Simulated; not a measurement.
**Nudged elastic band, with input and output: Si2NH9O2 (part 2 of 2)**

Si2NH9O2; UKS PBE/def2-SVP. It belongs to a series of runs on one base structure; here: band between the two ends.

Geometry of the input (Å):
```
Si -1.9716  -0.7355  -0.2884
O  -0.8262  -1.3221  0.8533
H  -1.8632  -1.7506  -1.3775
H  -3.3214  -0.6918  0.3710
N  -1.6698  0.8434  -0.9235
H  0.7229  -0.8503  0.0729
O  1.3594  -0.3591  -0.5094
Si 2.5199  0.5525  0.2837
H  -0.9039  -0.9278  1.7420
H  -1.9711  1.6727  -0.4058
H  -0.7586  1.0005  -1.3686
H  3.2458  1.3424  -0.7678
H  1.9159  1.5178  1.2835
H  3.5223  -0.2922  1.0344
```

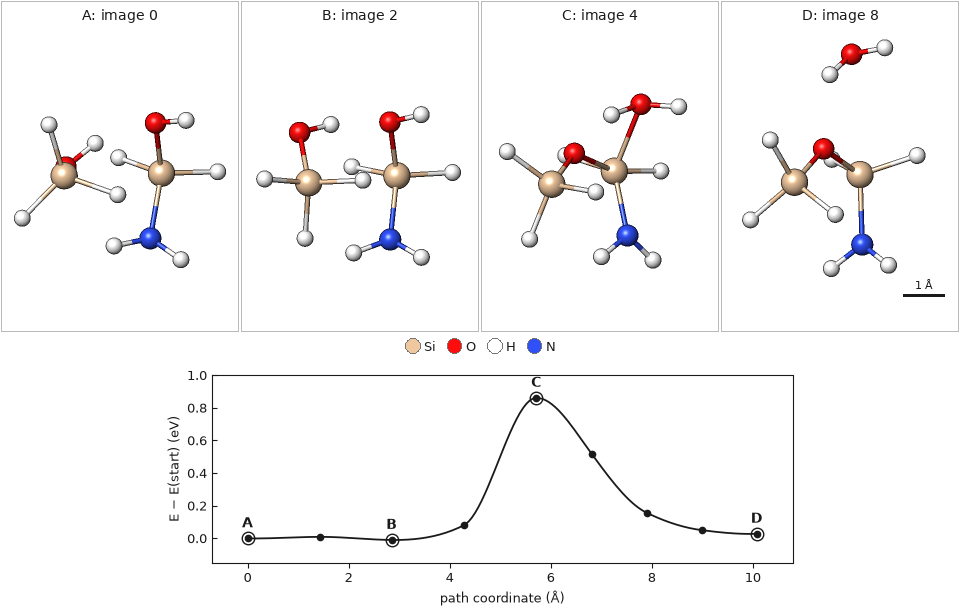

**Figure 1.** Images of the last band (counted from 0; ball-and-stick, seen at a tilt) above the energy along the path; the line is a cubic interpolation that uses the forces. The highest image is number 4, 0.861 eV above the start and 0.833 eV above the end (the climbing image); the end lies 0.028 eV above the start. The path is 10.08 Å long. The band converged in 23 iterations.

```
Total energy: -21463.55142557 eV, -788.7709663719 hartree
Atom 0 at    -1.182573    -0.590722    -0.392063 Å, force    -0.009131     0.000445    -0.002491 eV/Å
Atom 1 at    -0.867291    -1.536930     1.254351 Å, force     0.004302     0.022245    -0.009227 eV/Å
Atom 2 at    -0.936109    -1.604565    -1.465473 Å, force     0.000141    -0.000943    -0.000542 eV/Å
Atom 3 at    -2.684797    -0.664000    -0.129129 Å, force    -0.001420    -0.001904    -0.002433 eV/Å
Atom 4 at    -1.138798     1.130667    -0.609435 Å, force     0.017892    -0.020840     0.007580 eV/Å
Atom 5 at     0.180983    -1.197094     1.053742 Å, force    -0.012080    -0.006691    -0.005139 eV/Å
Atom 6 at     0.766335    -0.586863     0.026201 Å, force     0.019383     0.014487     0.027885 eV/Å
Atom 7 at     2.063347     0.467258     0.006019 Å, force    -0.005460    -0.008550    -0.010329 eV/Å
Atom 8 at    -1.284270    -1.099928     2.022124 Å, force    -0.004274    -0.005174    -0.000239 eV/Å
Atom 9 at    -2.019271     1.630607    -0.745117 Å, force    -0.005237    -0.001425    -0.001164 eV/Å
Atom 10 at    -0.335878     1.637329    -0.989675 Å, force    -0.006940     0.008989     0.001701 eV/Å
Atom 11 at     1.993008     1.345142    -1.220087 Å, force    -0.001344     0.001480    -0.001256 eV/Å
Atom 12 at     2.087704     1.368351     1.218152 Å, force     0.003076    -0.002086     0.000156 eV/Å
Atom 13 at     3.357808    -0.299254    -0.029709 Å, force     0.001091    -0.000034    -0.004501 eV/Å
Dipole moment:    -0.105839     0.317106     0.338228 e Å
this run last wrote the band of iteration 23 to [file]; this run last wrote the band within `neb.f_tol` of iteration 22 to [file]
```

**The last band as extended XYZ (Å, eV, eV/Å)**
```
14
Properties=species:S:1:pos:R:3:forces:R:3 image=0 energy=-21464.41254
Si   -1.9716   -0.7355   -0.2884   -0.0038   0.0172  -0.0090
O    -0.8262   -1.3221    0.8533    0.0062   0.0078   0.0183
H    -1.8632   -1.7506   -1.3775    0.0010   0.0036   0.0044
H    -3.3214   -0.6918    0.3710    0.0035  -0.0014  -0.0017
N    -1.6698    0.8434   -0.9235    0.0045  -0.0010   0.0140
H     0.7229   -0.8503    0.0729   -0.0018  -0.0032   0.0104
O     1.3594   -0.3591   -0.5094    0.0254   0.0266   0.0083
Si    2.5199    0.5525    0.2837   -0.0051  -0.0034  -0.0124
H    -0.9039   -0.9278    1.7420   -0.0009  -0.0074  -0.0237
H    -1.9711    1.6727   -0.4058    0.0024  -0.0120  -0.0094
H    -0.7586    1.0005   -1.3686   -0.0107  -0.0056   0.0049
H     3.2458    1.3424   -0.7678   -0.0158  -0.0132   0.0184
H     1.9159    1.5178    1.2835    0.0083  -0.0156  -0.0173
H     3.5223   -0.2922    1.0344   -0.0131   0.0077  -0.0051
14
Properties=species:S:1:pos:R:3:forces:R:3 image=1 energy=-21464.40318
Si   -1.9003   -0.6339   -0.2689   -0.0001   0.0031  -0.0023
O    -0.8343   -1.3283    0.8864    0.0015  -0.0031  -0.0005
H    -1.9290   -1.6774   -1.3348   -0.0002  -0.0011   0.0004
H    -3.2212   -0.4016    0.4074   -0.0006   0.0005   0.0002
N    -1.4241    0.8746   -0.9637    0.0007  -0.0001   0.0069
H     0.7711   -1.1493    0.1387    0.0027   0.0048   0.0033
O     1.5068   -0.7750   -0.4118   -0.0038  -0.0066  -0.0093
Si    2.3147    0.5121    0.2856    0.0056   0.0004   0.0059
H    -0.8519   -0.9036    1.7636   -0.0007   0.0022  -0.0003
H    -1.5821    1.7575   -0.4733   -0.0008  -0.0007  -0.0034
H    -0.5709    0.9126   -1.5292   -0.0007  -0.0013  -0.0012
H     2.4880    1.6016   -0.7395   -0.0030   0.0015   0.0016
H     1.5474    1.0816    1.4600   -0.0009   0.0009  -0.0020
H     3.6859    0.1290    0.7795    0.0002  -0.0006   0.0007
14
Properties=species:S:1:pos:R:3:forces:R:3 image=2 energy=-21464.42235
Si   -1.8669   -0.5678   -0.3771   -0.0001   0.0031  -0.0034
O    -0.8960   -1.2842    0.8424    0.0028  -0.0030  -0.0013
H    -1.7459   -1.5416   -1.5011    0.0021  -0.0018   0.0011
H    -3.2522   -0.4221    0.1833    0.0004  -0.0002  -0.0031
N    -1.3846    0.9923   -0.9378   -0.0025  -0.0005   0.0150
H     0.8246   -1.3070    0.4618   -0.0008   0.0016   0.0010
O     1.7711   -1.1518    0.2092   -0.0021   0.0000  -0.0031
Si    2.2870    0.4298    0.2990    0.0041  -0.0023   0.0068
H    -1.0334   -0.9368    1.7425   -0.0026   0.0017  -0.0004
H    -1.6059    1.8386   -0.4085    0.0028   0.0007  -0.0059
H    -0.5254    1.1140   -1.4808   -0.0007  -0.0007   0.0018
H     1.8069    1.2871   -0.8554    0.0010  -0.0015  -0.0018
H     1.8340    1.1280    1.5633   -0.0040   0.0023  -0.0022
H     3.7869    0.4217    0.2592   -0.0005   0.0007  -0.0046
14
Properties=species:S:1:pos:R:3:forces:R:3 image=3 energy=-21464.33233
Si   -1.6727   -0.6400   -0.3354   -0.0622  -0.0385   0.0149
O    -1.0124   -1.3092    1.1064   -0.0134   0.0305  -0.0197
H    -1.1978   -1.5943   -1.3776   -0.0325   0.0013   0.0129
H    -3.1636   -0.6299   -0.1620   -0.0635   0.0017  -0.0056
N    -1.2556    1.0014   -0.6578   -0.0379   0.0071  -0.0001
H     0.6177   -1.1197    0.6476    0.0592   0.0007  -0.0632
O     1.3096   -0.9188   -0.0391    0.0824  -0.0333   0.0299
Si    2.2693    0.4366    0.1086    0.0204  -0.0025   0.0035
H    -1.3406   -0.9177    1.9356   -0.0214   0.0309  -0.0143
H    -1.9315    1.7558   -0.5410    0.0166   0.0273   0.0209
H    -0.3748    1.3143   -1.0695    0.0054  -0.0545  -0.0167
H     2.0226    1.3700   -1.0563    0.0016   0.0005   0.0180
H     2.0139    1.2166    1.3757   -0.0034  -0.0182   0.0210
H     3.7161    0.0347    0.0646    0.0487   0.0470  -0.0014
14
Properties=species:S:1:pos:R:3:forces:R:3 image=4 energy=-21463.55138
Si   -1.1826   -0.5907   -0.3921   -0.0091   0.0004  -0.0025
O    -0.8673   -1.5369    1.2544    0.0043   0.0222  -0.0092
H    -0.9361   -1.6046   -1.4655    0.0001  -0.0009  -0.0005
H    -2.6848   -0.6640   -0.1291   -0.0014  -0.0019  -0.0024
N    -1.1388    1.1307   -0.6094    0.0179  -0.0208   0.0076
H     0.1810   -1.1971    1.0537   -0.0121  -0.0067  -0.0051
O     0.7663   -0.5869    0.0262    0.0194   0.0145   0.0279
Si    2.0633    0.4673    0.0060   -0.0055  -0.0086  -0.0103
H    -1.2843   -1.0999    2.0221   -0.0043  -0.0052  -0.0002
H    -2.0193    1.6306   -0.7451   -0.0052  -0.0014  -0.0012
H    -0.3359    1.6373   -0.9897   -0.0069   0.0090   0.0017
H     1.9930    1.3451   -1.2201   -0.0013   0.0015  -0.0013
H     2.0877    1.3684    1.2182    0.0031  -0.0021   0.0002
H     3.3578   -0.2993   -0.0297    0.0011   0.0000  -0.0045
14
Properties=species:S:1:pos:R:3:forces:R:3 image=5 energy=-21463.89290
Si   -1.0057   -0.4356   -0.5301    0.0620   0.0642  -0.0413
O    -0.7861   -1.9880    1.4928    0.0381  -0.1787   0.1197
H    -0.9196   -1.4772   -1.6080   -0.0020   0.0544  -0.0525
H    -2.3505   -0.5967    0.1350    0.1394   0.0529   0.1090
N    -1.1426    1.2546   -0.8871    0.0349   0.0679  -0.1142
H     0.0970   -1.5815    1.3099   -0.0429  -0.1590   0.1206
O     0.6341   -0.4733    0.0674   -0.0863   0.0384   0.0074
Si    1.9659    0.5491    0.0385   -0.0305   0.0158   0.0104
H    -1.2020   -1.3524    2.1067    0.0252  -0.0832   0.0394
H    -2.0494    1.7191   -0.8614   -0.0307   0.0465  -0.0482
H    -0.4204    1.8122   -1.3426   -0.0200   0.0788  -0.1587
H     1.9567    1.4197   -1.1932   -0.0095   0.0093   0.0023
H     2.0047    1.4338    1.2558   -0.0151   0.0144   0.0001
H     3.2183   -0.2839    0.0164   -0.0627  -0.0217   0.0061
14
Properties=species:S:1:pos:R:3:forces:R:3 image=6 energy=-21464.25530
Si   -0.9767   -0.2658   -0.5734    0.0035   0.0466  -0.0059
O    -0.6625   -2.3953    1.5883    0.0192  -0.0532   0.0216
H    -0.9463   -1.3332   -1.6243   -0.0087   0.0236   0.0016
H    -2.1202   -0.4283    0.3759    0.0371   0.0294   0.0450
N    -1.1922    1.3404   -1.1748   -0.0181   0.0031  -0.0575
H     0.1089   -1.8655    1.2906   -0.0022  -0.0443   0.0014
O     0.5532   -0.3664    0.1820   -0.0161   0.0171   0.0227
Si    1.9163    0.6206    0.1392   -0.0048  -0.0014   0.0104
H    -1.1262   -1.7523    2.1571    0.0109  -0.0558   0.0119
H    -1.9637    1.9234   -0.8521    0.0220   0.0343   0.0047
H    -0.6198    1.7970   -1.8838   -0.0272  -0.0050  -0.0875
H     1.9622    1.4343   -1.1284    0.0035  -0.0047   0.0035
H     1.9375    1.5542    1.3176   -0.0042   0.0136   0.0057
H     3.1297   -0.2631    0.1858   -0.0149  -0.0034   0.0223
14
Properties=species:S:1:pos:R:3:forces:R:3 image=7 energy=-21464.36206
Si   -1.0288   -0.1761   -0.4646    0.0097   0.0070   0.0198
O    -0.5911   -2.6069    1.3020    0.0048  -0.0104  -0.0094
H    -1.1026   -1.2843   -1.4626   -0.0057   0.0003   0.0057
H    -2.0644   -0.2066    0.6133    0.0012   0.0135   0.0095
N    -1.2696    1.3239   -1.2950   -0.0162   0.0038  -0.0156
H     0.1581   -2.0019    1.1108   -0.0003  -0.0035  -0.0057
O     0.5129   -0.2684    0.2750   -0.0158  -0.0132   0.0014
Si    1.8825    0.7047    0.2210    0.0066   0.0077  -0.0017
H    -1.0110   -2.1624    2.0621    0.0036  -0.0149  -0.0035
H    -1.5926    2.1622   -0.8099    0.0151   0.0122   0.0088
H    -0.8290    1.5499   -2.1877   -0.0004  -0.0139  -0.0181
H     2.0537    1.3478   -1.1301    0.0035  -0.0020  -0.0025
H     1.8115    1.7874    1.2644   -0.0048   0.0122  -0.0031
H     3.0705   -0.1693    0.5012   -0.0013   0.0012   0.0144
14
Properties=species:S:1:pos:R:3:forces:R:3 image=8 energy=-21464.38453
Si   -1.0464   -0.1458   -0.3683    0.0254   0.0046  -0.0068
O    -0.5943   -2.7141    1.0813   -0.0082   0.0074   0.0236
H    -1.2864   -1.2303   -1.3638   -0.0002   0.0001  -0.0007
H    -1.9944   -0.0929    0.7881    0.0020  -0.0063   0.0014
N    -1.2074    1.3682   -1.2000   -0.0077  -0.0008   0.0041
H     0.1842   -2.1405    0.9091   -0.0002   0.0007  -0.0022
O     0.5393   -0.3374    0.2571   -0.0114   0.0189   0.0031
Si    1.8293    0.7458    0.2026   -0.0013   0.0005  -0.0010
H    -0.8837   -2.3951    1.9571    0.0058  -0.0092  -0.0203
H    -1.3699    2.2516   -0.7149    0.0030   0.0032  -0.0014
H    -0.8848    1.5121   -2.1580   -0.0008  -0.0037  -0.0004
H     2.2724    1.0206   -1.2115   -0.0074  -0.0027   0.0267
H     1.4839    2.0557    0.8653    0.0087  -0.0229  -0.0138
H     2.9584    0.1023    0.9559   -0.0076   0.0102  -0.0123
```

**Results in brief**

```json
{"quantity": "outcome", "value": "converged"}
{"quantity": "highest image above the start", "value": "0.861 eV"}
{"quantity": "highest image above the end", "value": "0.833 eV"}
{"quantity": "hardware", "value": "4 threads of Arm Neoverse N1, 16 GiB of memory available, shared host"}
{"quantity": "wall time", "value": "9.9 min (CPU time 38 min)"}
{"quantity": "peak memory", "value": "0.23 GiB"}
```

Whether the highest image is a saddle point, and of what order, was not checked.
